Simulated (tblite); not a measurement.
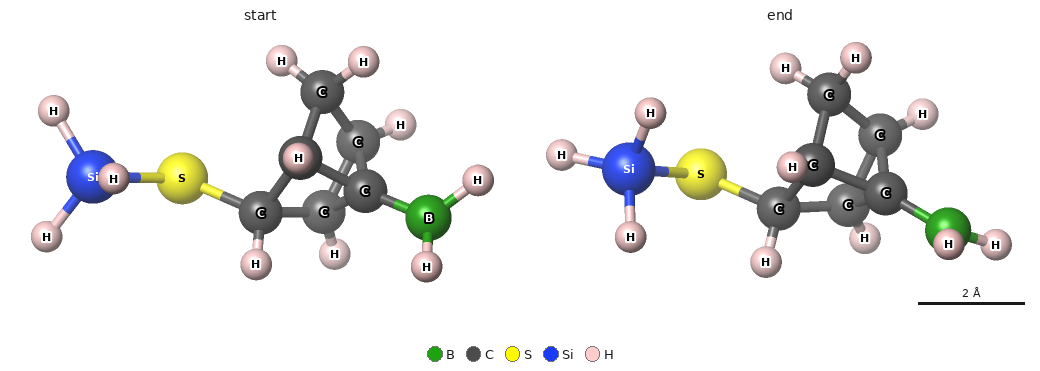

The structure of C6H11BSSi before (left) and after (right) a relaxation, at one scale.

A ball-and-stick model, seen at a tilt.

These are results of GFN2-xTB geometry optimisation, gas phase in tblite 0.8.0, not measurements. 

Summarise the run.

Answer. After 192 geometry steps the energy has fallen by 155.7 kJ/mol. The largest move after the best rigid fit is that of an H atom, 1.61 Å. Largest moves by element: H 1.61 Å, S 0.34 Å, Si 0.33 Å, C 0.28 Å, B 0.25 Å. Among the contacts that change: C–C 1.461 → 1.543 Å, C–C 1.494 → 1.560 Å, C–C 1.491 → 1.539 Å, H–Si 1.494 → 1.450 Å. Among the angles between lasting bonds that change: C–C–C 118.0° → 103.8°, C–S–Si 112.6° → 99.5°, C–C–H 113.3° → 126.1°. Groups turn about S–Si by about 50°. The run took 3.1 s on 1 thread of Arm Neoverse N1, with other jobs on the host.
